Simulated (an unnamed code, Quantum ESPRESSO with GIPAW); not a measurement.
# What ¹¹B NMR sees of each atom in K₂B₁₆O₂₅ glass

Borate glass of composition K₂B₁₆O₂₅, as a cell of 43 atoms that classical molecular dynamics quenched from the melt and PBE relaxed. Each point is one B atom, with its shielding from a GIPAW calculation (PBE, Quantum ESPRESSO), turned into a shift against BF₃·OEt₂ by a line through measured crystals, and its coupling from the field gradient by the unnamed code. The number in square brackets counts the bonded anions.

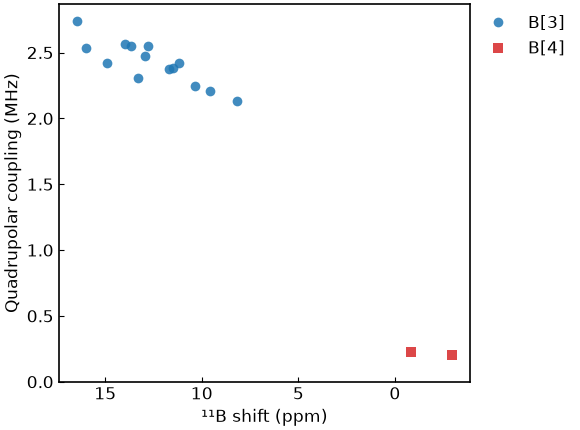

B[3] averages 12.6 ppm and B[4] −1.9 ppm. The two don't overlap on this axis. The coupling parts them too: 2.4 MHz on average for the first, 0.2 MHz for the second. Three bonds in a plane make a far less symmetric field than a tetrahedron. Real glasses cool far more slowly; the model shows how kinds of atom differ, and its counts of them shouldn't be taken over.

Measured cost of this study's runs, whether or not they are used above (PBE, K2B16O25, 43 atoms), on shared hosts:

| program | run | k-mesh | cutoff | hardware | wall time |
| --- | --- | --- | --- | --- | --- |
| unnamed code | cell relaxation | 2×2×2 | 420 eV | 4 threads of Arm Neoverse V1 | 14 min |
| unnamed code | SCF and fields at the nuclei | 2×2×2 | 420 eV | 4 threads of Arm Neoverse V1 | 27 s |

Each time is that of one step. Some steps read the files of earlier runs, which need not all be listed here.

[This study's Quantum ESPRESSO runs used a patched development version (8.0dev).]
